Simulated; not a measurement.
# Infrared lines of SnCl₂

A single layer of SnCl₂ with a hexagonal cell, 3.0 Å from its lowest to its highest nuclei, a = 4.136 Å in the plane. Zone-centre modes computed with LDA by linear response (a plane-wave cutoff of 420 eV and 6 × 6 × 1 k-points). Each line is drawn with a width of 6 cm⁻¹, chosen for the plot; the lines are those of transverse modes.

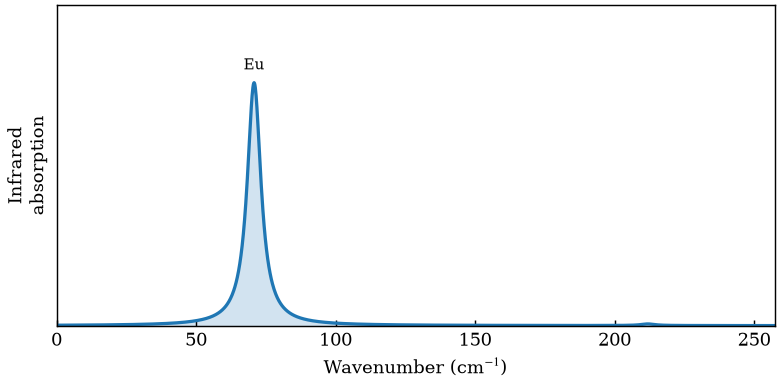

The primitive cell has three atoms, so there are 6 optical modes at the zone centre; they fall on four frequencies. Only the Eu mode at 70.8 cm⁻¹ shows in the infrared spectrum.

| frequency (cm⁻¹) | modes | symmetry | infrared (strongest = 100) |
| --- | --- | --- | --- |
| 70.8 | 2 | Eu | 100 |
| 153.0 | 2 | Eg | 0 |
| 176.9 | 1 | A1g | 0 |
| 211.9 | 1 | A2u | 0.7 |

The run (DFPT phonons, LDA, SnCl2, 3 atoms, k-mesh 6×6×1, cutoff 420 eV) took 95 s on 2 threads of Arm Neoverse V1, shared host.
